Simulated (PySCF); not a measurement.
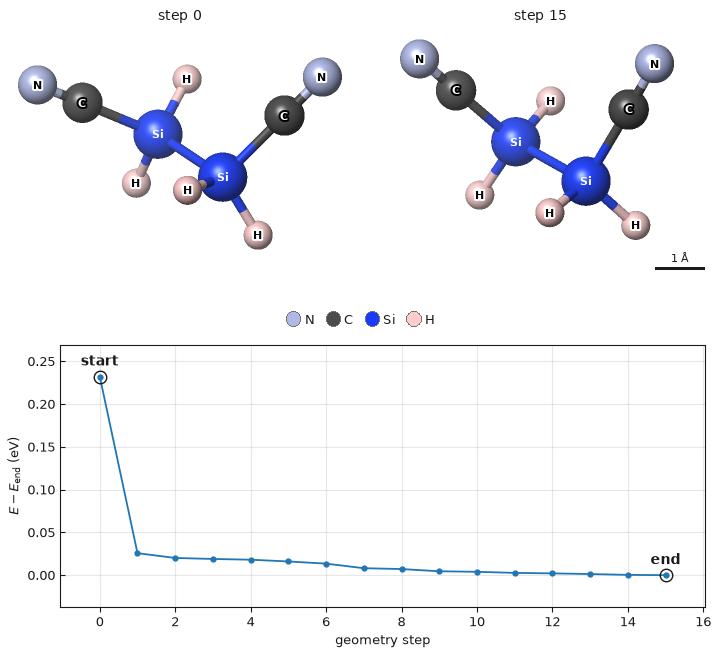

First and last geometry of a relaxation of C2H4N2Si2, with the history of the run. The picture is a ball-and-stick view, seen at a tilt.

The start comes from GFN2-xTB. Its atoms were then displaced at random by about 0.01 Å.

The calculation used PBE0-D3(BJ)/def2-SVP geometry optimisation, gas phase (PySCF). 

Q: What do the curves and the structures tell?

A: It converged. The largest moves after the best rigid fit, 0.73 Å, are those of N atoms. Largest moves by element: N 0.73 Å, H 0.56 Å, C 0.39 Å, Si 0.16 Å. Some distances before and after: C–N 1.116 → 1.160 Å, H–Si 1.455 → 1.489 Å, Si–Si 2.373 → 2.348 Å, C–N 1.142 → 1.160 Å. Among the angles between lasting bonds that change: Si–Si–H 114.5° → 111.5°, C–Si–H 104.8° → 107.8°, Si–Si–H 113.9° → 111.5°. Among other motions, groups turn about Si–Si by about 35°. After 15 geometry steps the energy has fallen by 0.232 eV. Cost: 86 s on 1 thread of Arm Neoverse V1, with other jobs on the host.

| step | E − E(0), eV |
| --- | --- |
| 0 | 0.0000 |
| 1 | -0.2064 |
| 2 | -0.2120 |
| 3 | -0.2132 |
| 4 | -0.2141 |
| 5 | -0.2161 |
| 6 | -0.2187 |
| 7 | -0.2240 |
| 8 | -0.2250 |
| 9 | -0.2276 |
| 10 | -0.2282 |
| 11 | -0.2295 |
| 12 | -0.2301 |
| 13 | -0.2308 |
| 14 | -0.2318 |
| 15 | -0.2322 |
